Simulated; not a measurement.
# Band structure of 1T-ZnBr₂ monolayer in an electric field

1T-ZnBr₂ monolayer; a = 3.586 Å in the plane. An RPBE calculation by the program (a plane-wave cutoff of 420 eV and 18 × 18 × 1 k-points). The field stands at right angles to the layer. Each panel has its zero at its own valence-band top.

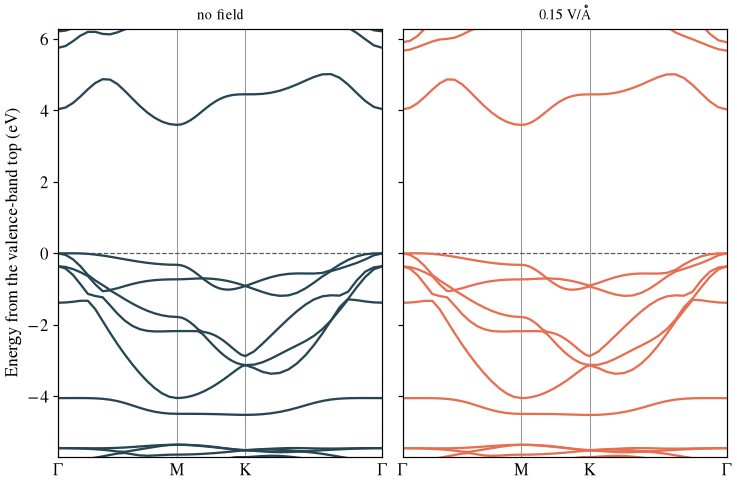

```
   field  gap on the path (eV)  smallest vertical gap (eV)                                     valence top  conduction bottom
no field                  3.59                        3.92  between Γ and M (about 13 % of the way from Γ)                  M
0.15 V/Å                  3.59                        3.92  between Γ and M (about 13 % of the way from Γ)                  M
```

The gap on this path changes by less than 0.01 eV. Gaps from RPBE tend to fall short of measured ones, often by a third or more. The run leaves out spin–orbit coupling, which splits some of these bands by up to a few tenths of an eV.

What the underlying runs cost (RPBE-D3(BJ), ZnBr2, 3 atoms, k-mesh 18×18×1, cutoff 420 eV), all on 4 threads of AMD EPYC 7571, shared host:

| run | wall time |
| --- | --- |
| SCF, bands and DOS | 33 s |
| SCF and bands | 20 s |
